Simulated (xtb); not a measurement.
**GFN2-xTB run of C2H10NPSi (SMILES CN[SiH](C)P)**

Wanted: a structure relaxation of C2H10NPSi. 

Program for the calculation: xtb 6.7.1.

6 further runs of the same task are left out: 6 set aside as unsound or not needed.

## Step 1: Starting point

The species is C2H10NPSi (15 atoms), meant as a singlet with charge 0. As SMILES, `CN[SiH](C)P`. All atoms were displaced at random from a relaxed shape. The run starts from this shape.

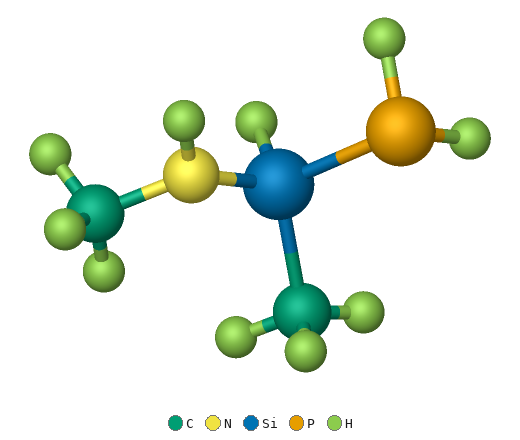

The structure, seen from a chosen angle (carbon teal, nitrogen yellow, silicon blue, phosphorus amber, hydrogen green).

## Step 2: A geometry optimisation at GFN2-xTB

Contents of struc.xyz:

```xyz
15

C     -0.18443000     0.50839000     2.18628000
N      0.11566000     0.86667000     0.77945000
Si    -0.28218000    -0.01378000    -0.57986000
C      0.29241000    -1.85821000    -0.48743000
P      0.83367000     1.01970000    -2.17940000
H     -1.22350000     0.99704000     2.43020000
H      0.57400000     0.93141000     2.86350000
H     -0.37939000    -0.63361000     2.13319000
H      0.35216000     1.96695000     0.82961000
H     -1.79679000     0.07364000    -0.80008000
H      0.10004000    -2.30839000    -1.43369000
H      1.30361000    -1.81774000    -0.18330000
H     -0.19423000    -2.27437000     0.39947000
H      0.44882000     0.27847000    -3.27163000
H     -0.07194000     2.01073000    -2.38573000
```

Run with:

```sh
$ xtb struc.xyz --chrg 0 --opt lax | tee struc.out
```

Standard output:

```text
* xtb version 6.7.1
[...]
          :  # basis functions                  42          :
[...]
          :  # electrons                        32          :
[...]
          :  Hamiltonian                  GFN2-xTB          :
[...]
          :  net charge                          0          :
          :  unpaired electrons                  0          :
[...]
   *** convergence criteria satisfied after 13 iterations ***
[...]
   *** GEOMETRY OPTIMIZATION CONVERGED AFTER 7 ITERATIONS ***
[...]
   *** convergence criteria satisfied after 3 iterations ***
[...]
         ::                     SUMMARY                     ::
         :::::::::::::::::::::::::::::::::::::::::::::::::::::
         :: total energy             -16.554093488700 Eh    ::
         :: gradient norm              0.001552709677 Eh/a0 ::
         :: HOMO-LUMO gap              4.752199296775 eV    ::
         ::.................................................::
         :: SCC energy               -16.751315092038 Eh    ::
         :: -> isotropic ES            0.025751277834 Eh    ::
         :: -> anisotropic ES          0.004198225699 Eh    ::
         :: -> anisotropic XC          0.004102317417 Eh    ::
         :: -> dispersion             -0.009774550635 Eh    ::
         :: repulsion energy           0.197221603338 Eh    ::
         :: add. restraining           0.000000000000 Eh    ::
         :: total charge              -0.000000000000 e     ::
         :::::::::::::::::::::::::::::::::::::::::::::::::::::
[...]
        16        2.0000           -0.3699071             -10.0657 (HOMO)
        17                         -0.1952670              -5.3135 (LUMO)
[...]
     #   Z          covCN         q      C6AA      α(0)
     1   6 C        3.711    -0.030    21.250     6.588
     2   7 N        2.589    -0.311    28.021     7.862
     3  14 Si       3.565     0.488    99.000    19.146
     4   6 C        3.649    -0.197    24.758     7.148
     5  15 P        2.883    -0.285   173.673    23.681
     6   1 H        0.924     0.025     2.659     2.550
     7   1 H        0.924     0.043     2.416     2.431
     8   1 H        0.925     0.035     2.511     2.478
     9   1 H        0.861     0.153     1.379     1.840
    10   1 H        0.912    -0.060     4.337     3.258
    11   1 H        0.925     0.030     2.589     2.516
    12   1 H        0.925     0.044     2.391     2.418
    13   1 H        0.925     0.023     2.685     2.562
    14   1 H        0.977     0.021     2.706     2.571
[...]
     #   Z sym  total        # sym  WBO       # sym  WBO       # sym  WBO
 ---------------------------------------------------------------------------
     1   6 C    3.982 --     2 N    1.039     8 H    0.993     7 H    0.981
                             6 H    0.980
     2   7 N    3.284 --     3 Si   1.152     1 C    1.039     9 H    0.957
     3  14 Si   3.815 --     2 N    1.152     4 C    0.890     5 P    0.885
                            10 H    0.857
     4   6 C    3.983 --    13 H    0.994    11 H    0.990    12 H    0.982
                             3 Si   0.890
     5  15 P    3.018 --    14 H    0.989    15 H    0.985     3 Si   0.885
     6   1 H    0.999 --     1 C    0.980
     7   1 H    0.998 --     1 C    0.981
     8   1 H    0.999 --     1 C    0.993
     9   1 H    0.977 --     2 N    0.957
    10   1 H    0.996 --     3 Si   0.857
[...]
molecular dipole:
                 x           y           z       tot (Debye)
 q only:       -0.543      -0.121       0.705
   full:       -0.689      -0.135       0.614       2.370
molecular quadrupole (traceless):
[...]
          | TOTAL ENERGY              -16.554093488700 Eh   |
          | GRADIENT NORM               0.001552709677 Eh/α |
          | HOMO-LUMO GAP               4.752199296775 eV   |
           -------------------------------------------------
[...]
```

Standard error:

```text
normal termination of xtb
```

It took 0.21 s on 1 thread of Intel Xeon at 2.50GHz (Skylake/Cascade Lake), shared host.

Step by step:

```
step  energy from the first frame kept (eV)
   0                                 0.0000
   1                                -0.7246
   2                                -0.8299
   3                                -0.8558
   4                                -0.8581
   5                                -0.8594
   6                                -0.8597
```

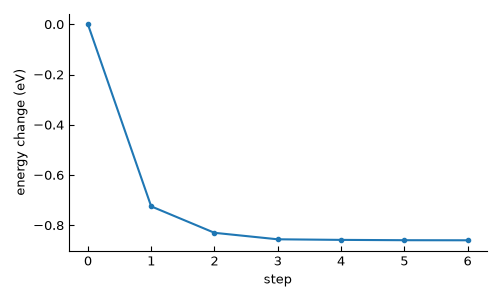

Energy along the run.

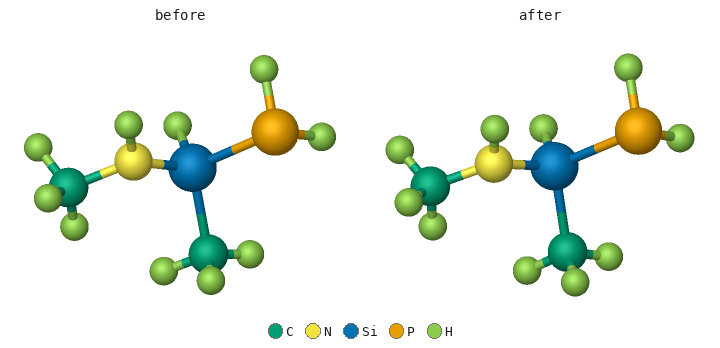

Before and after, at one scale.

After the run. Bond lengths: C1–N2 1.442 Å, N2–Si3 1.718 Å, Si3–C4 1.902 Å, Si3–P5 2.248 Å, C1–H6 1.095 Å, C1–H7 1.092 Å, C1–H8 1.086 Å, N2–H9 1.009 Å, Si3–H10 1.483 Å, C4–H11 1.086 Å, C4–H12 1.086 Å, C4–H13 1.085 Å, P5–H14 1.380 Å, P5–H15 1.383 Å. Some angles: C1–N2–Si3 124.3°, N2–Si3–C4 108.9°, N2–Si3–P5 103.1°, C4–Si3–P5 110.0°, C1–N2–H9 112.0°, Si3–N2–H9 118.3°, N2–C1–H6 112.4°, N2–C1–H7 110.1°, N2–C1–H8 108.7°, N2–Si3–H10 114.9°.

## Step 3: Results

Level: GFN2-xTB.

```
                      quantity          value
       total energy at the end   -16.55409 Eh
                 dipole moment         2.37 D
                   HOMO energy      -10.07 eV
                   LUMO energy       -5.31 eV
                 HOMO–LUMO gap        4.75 eV
             dispersion energy  -25.66 kJ/mol
mean polarisability (D4 model)     89.6 bohr³
```

In words: At the final geometry: Bond lengths: C1–N2 1.442 Å, N2–Si3 1.718 Å, Si3–C4 1.902 Å, Si3–P5 2.248 Å, C1–H6 1.095 Å, C1–H7 1.092 Å, C1–H8 1.086 Å, N2–H9 1.009 Å, Si3–H10 1.483 Å, C4–H11 1.086 Å, C4–H12 1.086 Å, C4–H13 1.085 Å, P5–H14 1.380 Å, P5–H15 1.383 Å. Some angles: C1–N2–Si3 124.3°, N2–Si3–C4 108.9°, N2–Si3–P5 103.1°, C4–Si3–P5 110.0°, C1–N2–H9 112.0°, Si3–N2–H9 118.3°, N2–C1–H6 112.4°, N2–C1–H7 110.1°, N2–C1–H8 108.7°, N2–Si3–H10 114.9°. The optimisation took 7 steps and changed the energy by -0.860 eV. Mulliken charges run from -0.31 on N2 to +0.49 on Si3.
